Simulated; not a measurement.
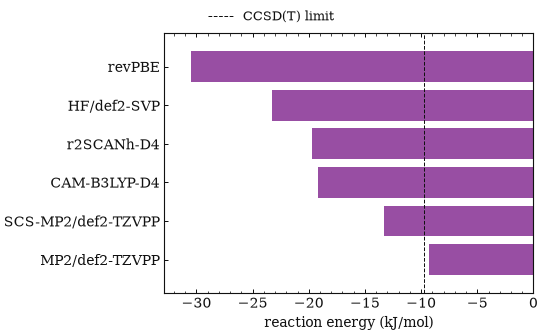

Electronic reaction energy of GeSi₂H₈O₂ ([SiH3][O][GeH2][O][SiH3]) + HF (F) → GeSiH₅OF ([F][GeH2][O][SiH3]) + SiH₄O (O[SiH3]) (SMILES in brackets) at several levels (functionals in def2-TZVPP unless a basis is named), isolated molecules at PBE0-D4 triple-zeta geometries, minima by their frequencies, no zero-point or thermal terms. The line is frozen-core CCSD(T) at the basis limit (MP2 extrapolated from triple and quadruple zeta, plus CCSD(T) less MP2 in a smaller set). No dispersion term is added to revPBE. The distance of HF/def2-SVP, SCS-MP2/def2-TZVPP and MP2/def2-TZVPP to the limit includes basis error.

**What range do the values span, the line included?**

From −30.4 kJ/mol (revPBE) to −9.3 kJ/mol (MP2/def2-TZVPP).

**Give the values.**

| level | kJ/mol | less CCSD(T) limit |
| --- | --- | --- |
| revPBE | −30.4 | −20.7 |
| HF/def2-SVP | −23.2 | −13.5 |
| r2SCANh-D4 | −19.7 | −10.0 |
| CAM-B3LYP-D4 | −19.2 | −9.4 |
| SCS-MP2/def2-TZVPP | −13.3 | −3.6 |
| MP2/def2-TZVPP | −9.3 | 0.5 |
| CCSD(T) limit | −9.7 | 0.0 |

Caveats: no scalar relativity up to krypton; outer-core shells are correlated without core-valence functions, which makes the correlated values less sure; one conformer of each flexible molecule.
